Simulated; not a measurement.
## Electronic structure of CH3BrOSi in real space

Input file:

```
crystal:
  periodic: [false, false, false]
  atoms:
    - {symbol: Br, position_ang: [-2.619590, 0.093757, -0.291486]}
    - {symbol: Si, position_ang: [-0.454702, 0.213608, -0.620341]}
    - {symbol: C, position_ang: [0.727357, -0.090752, 0.697252]}
    - {symbol: O, position_ang: [0.445610, -1.132664, -0.330645]}
    - {symbol: H, position_ang: [-0.187274, 0.970957, -1.854171]}
    - {symbol: H, position_ang: [1.755255, 0.262971, 0.663930]}
    - {symbol: H, position_ang: [0.394744, -0.385876, 1.689762]}
basis:
  gaussian: {orbitals: def2-TZVPP}
hamiltonian: {xc: pbe0, dispersion: d4}
output: {orbitals: {seedname: orbitals}}
```

Run with:

```sh
dft run in.yaml --threads 2 --pin off --events-out ev --progress --plain --max-ram 4352MiB
```

Geometry: PBE0-D4/def2-TZVP.

The calculation used RKS PBE0-D4/def2-TZVPP.

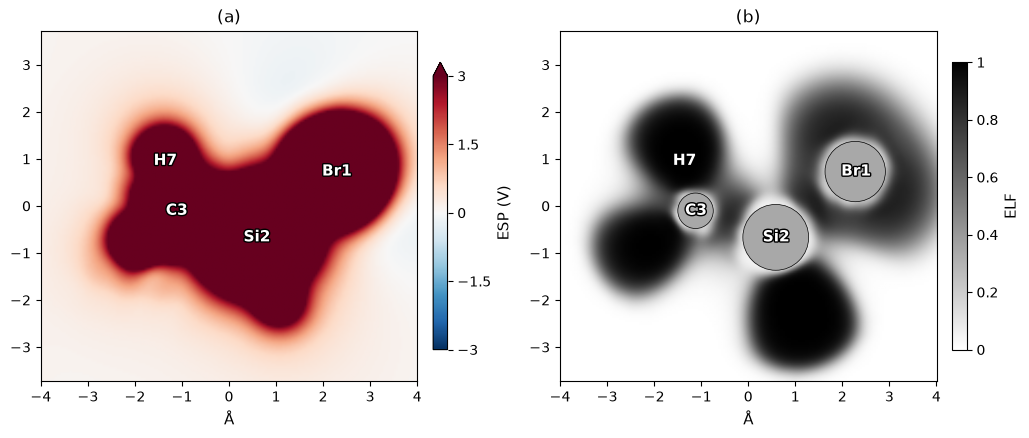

Figure 1. (a) molecular electrostatic potential; (b) ELF on the plane of atoms Br1, Si2 and C3. Grey discs cover the atomic cores in the ELF map.

Question: What does the map show?

Answer:
- The plane passes through Br, Si, C and H nuclei.
- C–Si (1.80 Å): the ELF peaks at about 0.80 between the atoms; a covalent bond.
- Si–Br (2.19 Å): the ELF peaks at about 0.85 between the atoms, as expected for a polar covalent bond.
- C–H (1.09 Å): the ELF climbs to about 1 towards the hydrogen, as it does in any bond to H (an ordinary covalent bond to hydrogen).
- The ELF also peaks beside Br1, away from the bonds: lone-pair regions.
- The potential has no marked negative region in this plane.

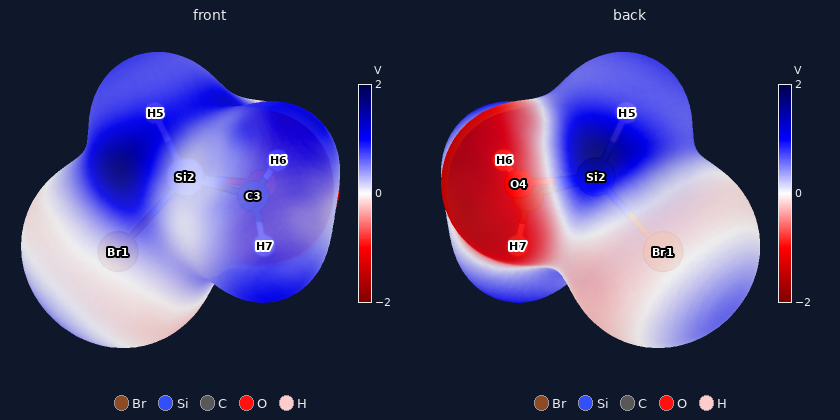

Figure 2. The electrostatic potential painted on the density surface at 0.002 e/bohr³, seen from the front and from behind; red is negative and blue positive.

Question: Which sites attract a positive test charge, and which a negative one?

Answer: A positive charge is drawn to the negative regions and a negative charge to the positive ones. The most negative region (about −1.5 V) lies over O4, the most positive (about +1.7 V) over Si2. Br1 shows a σ-hole: about +0.6 V at the tip opposite its bond, against about −0.1 V on its flanks. O4 is a likely acceptor of a hydrogen bond.

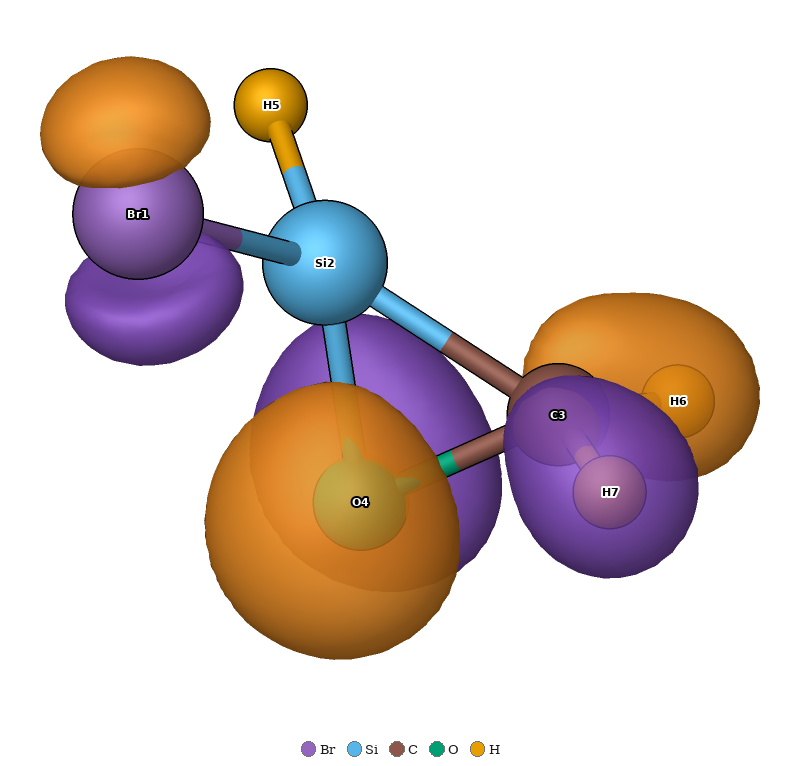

Figure 3. The HOMO−1 at ±0.15 Å⁻³ᐟ² (orange and purple are the two phases), seen at an oblique angle.

Question: Describe this orbital and give its energy.

Answer: By Hirshfeld shares it lies mainly on O4 (about 60 %), C3 (about 10 %) and Br1 (about 10 %). Its energy is −8.58 eV.

Run time: the PBE0-D4/def2-TZVPP single point behind this (7 atoms in its input) took 3.1 s of wall time on 2 threads of AMD EPYC 7B13. The host was shared, so the time is rough. The program was a development build.
